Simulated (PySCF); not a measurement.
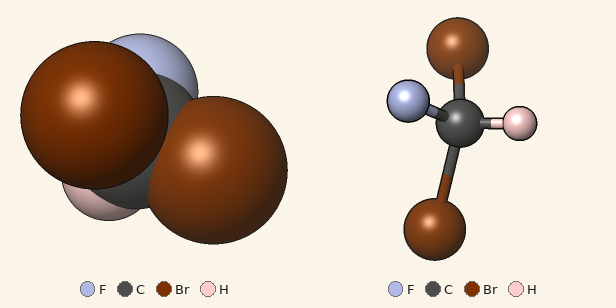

Two views of one molecule.

The computed structure is the end point of a GFN2-xTB optimisation. No frequency run is at hand to confirm it as a minimum.

**Give the formula.**

CHBr₂F, 5 atoms: 1 carbon, 1 hydrogen, 2 bromine and 1 fluorine.

**Which point group does it belong to?**

Cs.

The parts below concern this one geometry. Atoms keep their numbers from picture to picture.

## Geometry

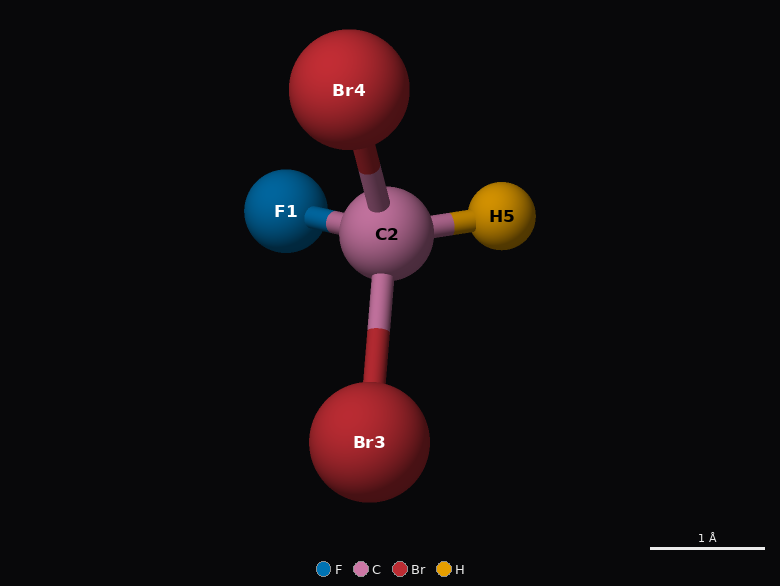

No frequency run is at hand to confirm it as a minimum.

**How are the neighbours of atom 2 arranged?**

C2 has 4 neighbours (F1 at 1.33, Br3 at 1.95, Br4 at 1.95, H5 at 1.09 Å); the arrangement is tetrahedral.

## Core levels

No frequency run is at hand to confirm it as a minimum. Method: delta-SCF UKS SCAN, pcX-2 on the ionised atom, pcseg-1 elsewhere, spin-free X2C (PySCF 2.14.0).

Give the core-electron binding energies (to vacuum) of F1 1s, C2 1s.

```
atom  level  binding energy (eV)
  F1     1s                693.9
  C2     1s                295.8
```

## Excitation

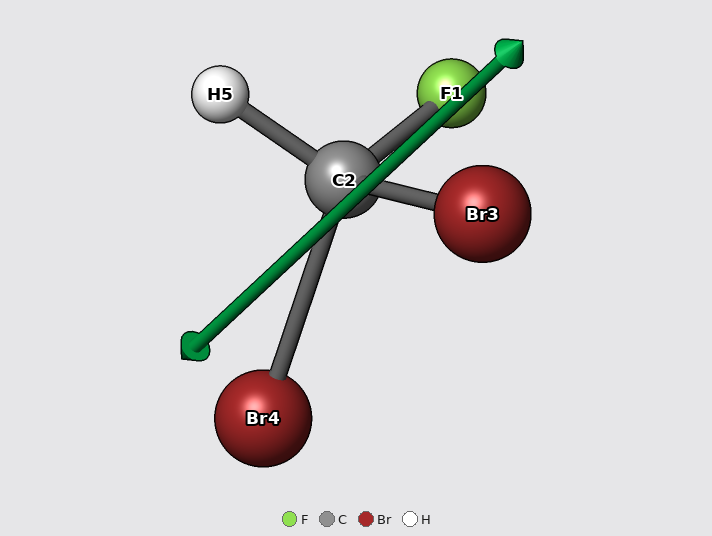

The double arrow shows the direction of the transition dipole to excited singlet state 7 (its length means nothing). No frequency run is at hand to confirm it as a minimum. Method: TDDFT B3LYP/def2-SVPD, vertical, gas phase, core orbitals frozen in the response (PySCF 2.14.0).

**How is the transition polarised?**

Close to the long direction Br3···Br4.

**Give its energy, strength and character.**

6.89 eV (180 nm), oscillator strength 0.021, mainly HOMO−2 → LUMO+1 (weight 0.94); transition dipole 0.89 D.

## Polarisability

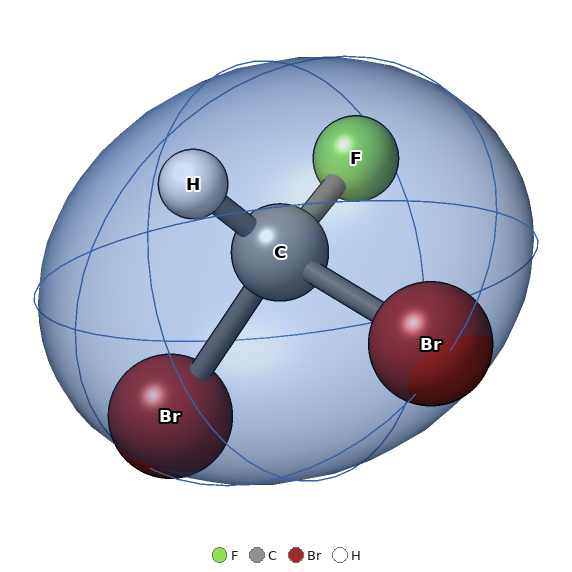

The ellipsoid shows the static dipole polarisability: its half-axes are proportional to the principal values. No frequency run is at hand to confirm it as a minimum. Method: B3LYP/def2-SVPD (PySCF 2.14.0).

**How large and how anisotropic is the polarisability?**

Principal values 47.8, 54.0, 77.0 bohr³; mean 59.6 bohr³ (8.83 Å³); anisotropy 26.6 bohr³, so the longest axis is 1.61 times the shortest.

The geometry is semi-empirical. Around Br such bond lengths and angles can be off by a tenth of an ångström or more and by several degrees, and values that hang on the shape move with them.

Cost: of two timed runs behind this (inputs of 5 atoms), the shorter took 3.8 s of wall time and the longer 7.7 s, on one thread (processor not recorded). For example: TDDFT B3LYP/def2-SVPD, 7.7 s.
